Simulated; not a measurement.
# PbO: zone-centre modes as displacements

PbO in the trigonal space group P3̄m1, a = 3.998 Å and c = 6.369 Å. The arrows show how the atoms move in three of the vibrations at the zone centre; half a period later all arrows turn round. Modes computed with PBEsol from the forces in 1 × 1 × 1 supercells with displaced atoms (a plane-wave cutoff of 420 eV and 9 × 9 × 4 k-points in the supercell), at the computed lattice constants.

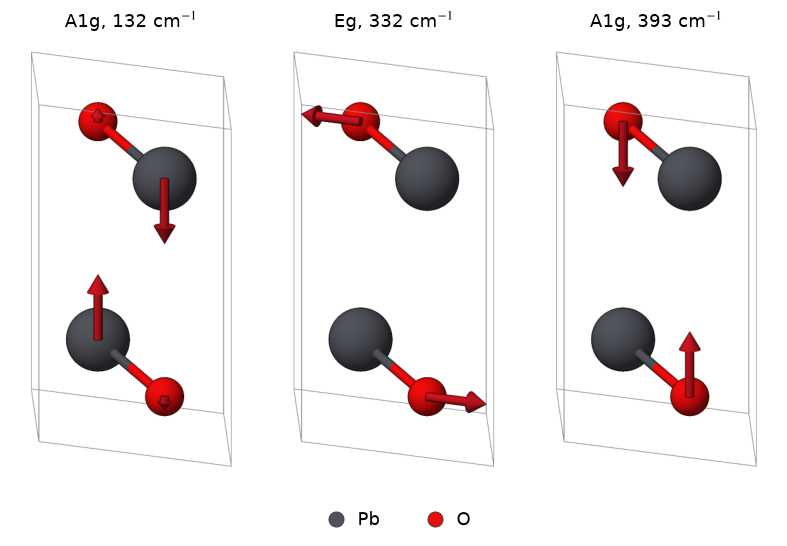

The A1g mode at 132 cm⁻¹: Pb has 100 % of the kinetic energy. It is seen in Raman scattering. The Eg mode at 332 cm⁻¹ is twofold, so the motion can also point elsewhere; in it O has 99 % of the kinetic energy. It is seen in Raman scattering. The A1g mode at 393 cm⁻¹: only O atoms move. It is seen in Raman scattering.

The structure was drawn up for calculations; no measured crystal of this kind stands behind it.

The run (DFPT phonons and Raman tensors, PBEsol, PbO, 4 atoms, k-mesh 9×9×4, cutoff 420 eV) took 19 min on 4 threads of Arm Neoverse N1, shared host.
